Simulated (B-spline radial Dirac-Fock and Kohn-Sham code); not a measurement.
Livermorium (Z = 116). Method: a Dirac–Hartree–Slater potential of the neutral atom, no hole, surface-current nucleus (computed with a B-spline radial code).

A figure with this caption is to be made: «Internal conversion coefficients by shell for electric multipoles at a transition energy of 921 keV (K and L shells).» What will it show?

The shells shown sum to 0.0102 (E1), 0.0538 (E2), 0.150 (E3), 0.346 (E4), 0.752 (E5). The largest bar is K for E1, K for E2, K for E3, L2 for E4, L2 for E5.

The result:

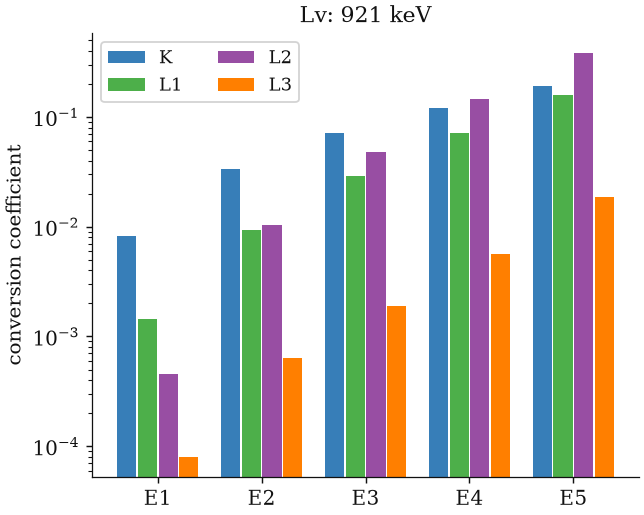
